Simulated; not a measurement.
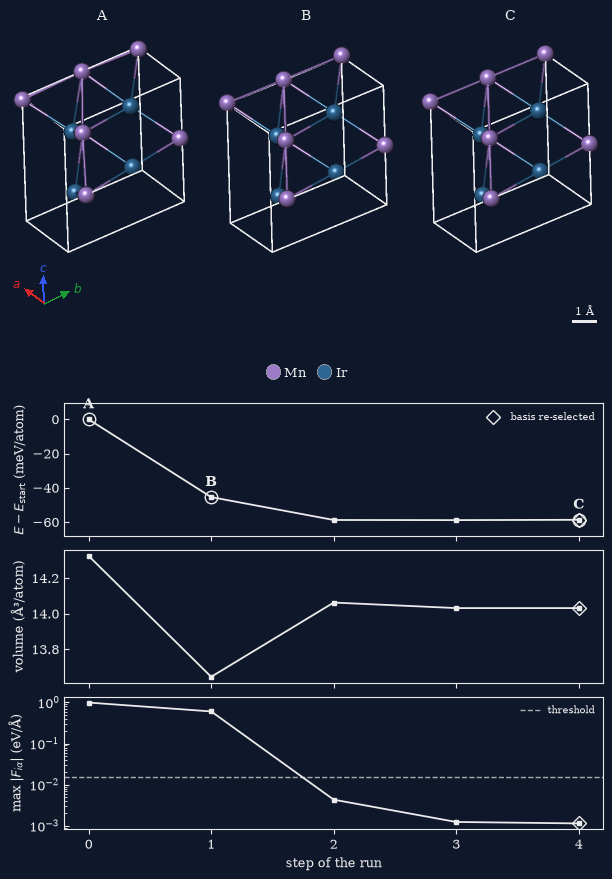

Frames of a relaxation of crystalline MnIr (built on the caesium chloride_221 type) (coarse preliminary run), marked on the history of the run. The picture is a ball-and-stick view of the cell of the calculation, seen from a free direction.

Method: DFT PBE, scalar-relativistic, plane waves, PAW.

The input:
```yaml
crystal:
  lattice:
    - [3.0284957052, 0.0238128906, 0.0751459637]
    - [0.0476257812, 6.1884957877, 0.0740180595]
    - [0.1502919275, 0.0740180595, 6.1196597354]
  atoms:
    - { symbol: Mn, position: [-0.0172564661, -0.0023094237, -0.015632893], spin: 3.71 }
    - { symbol: Mn, position: [0.0213849242, -0.0096689618, 0.5098252152], spin: 3.71 }
    - { symbol: Mn, position: [-0.0215518938, 0.510343333, 0.004372734], spin: 3.71 }
    - { symbol: Mn, position: [-0.0140841632, 0.500123836, 0.5096957724], spin: 3.71 }
    - { symbol: Ir, position: [0.4857645159, 0.2463418803, 0.2590941501], spin: 0.54 }
    - { symbol: Ir, position: [0.5120354448, 0.2505125455, 0.7414813423], spin: 0.54 }
    - { symbol: Ir, position: [0.5179210708, 0.7523061479, 0.249938081], spin: 0.54 }
    - { symbol: Ir, position: [0.5157865674, 0.7523506427, 0.741225598], spin: 0.54 }
basis:
  ecutwfc: 420
kpoints:
  mp_grid: { grid: [8, 4, 4] }
hamiltonian:
  xc: pbe
scf:
  occupations: { method: gaussian, width: 0.1 }
output:
  forces: true
  stress: true
  eigenvalues: true
  populations: true
magnetization:
  spin_polarized: true
relax:
  adjacent_minimum: "off"
  f_tol: 0.015
  max_steps: 120
  cell: { stress_tol: 0.15 }
```

Command:
```bash
dft run input.yaml --threads 1 --pin off --max-ram 2560MiB --backend cpu --events-out ev --progress --plain --runs-dir out
```

### What happens along the run?

Over 3 accepted moves (4 points after the start) the energy falls by 58.6 meV per atom. The largest force component goes from 0.99 to 0.0011 eV/Å. Pressure: −2.35 GPa at the start and 0.01 GPa at the end. At 1 point the geometry stayed and the basis and grid were re-selected for the new cell (energy shift of 0.2 meV per atom at most each time). The atom that moves furthest relative to the cell is Mn1 (0.11 Å roughly along [1 0 1]). Largest moves by element: Mn 0.11 Å, Ir 0.07 Å. The volume changes by −2.0 %, with a 3.030 → 3.029 Å (0.0 %), b 6.189 → 6.099 Å (−1.5 %), c 6.122 → 6.077 Å (−0.7 %), α 88.6° → 90.0°, β 87.2° → 90.0°, γ 89.1° → 90.0°. Near-neighbour distances that change, for instance: Mn1–Ir5 2.824 → 2.632 Å, Mn1–Mn2 3.224 → 3.039 Å, Mn4–Ir6 2.495 → 2.632 Å, Mn1–Mn2 (another image) 2.903 → 3.039 Å. The space group (tolerance 0.01 Å) goes from P1 (No. 1) to P4/mmm (No. 123). From step 0 to 1: Mn1 moves most (0.14 Å), volume −4.7 %, energy −45.4 meV per atom. From step 1 to 4: Mn1 moves most (0.04 Å), volume +2.8 %, energy −13.3 meV per atom.

```json
{"step": "0", "E − E(0), meV/atom": "0.00", "largest force component, eV/Å": "0.9942", "pressure, GPa": "-2.35", "volume, Å³/atom": "14.325", "note": ""}
{"step": "1", "E − E(0), meV/atom": "-45.36", "largest force component, eV/Å": "0.6048", "pressure, GPa": "6.59", "volume, Å³/atom": "13.646", "note": ""}
{"step": "2", "E − E(0), meV/atom": "-58.71", "largest force component, eV/Å": "0.0043", "pressure, GPa": "-0.47", "volume, Å³/atom": "14.063", "note": ""}
{"step": "3", "E − E(0), meV/atom": "-58.79", "largest force component, eV/Å": "0.0012", "pressure, GPa": "0.00", "volume, Å³/atom": "14.032", "note": ""}
{"step": "4", "E − E(0), meV/atom": "-58.61", "largest force component, eV/Å": "0.0011", "pressure, GPa": "0.01", "volume, Å³/atom": "14.032", "note": "same geometry, new basis"}
```

Time and hardware: the PBE cell relaxation behind this (8 atoms in its input) took 8.7 min of wall time on one thread of Intel Xeon 6975P-C (Granite Rapids), with a peak memory of 1.2 GiB. The host was shared, and the program was a development build.
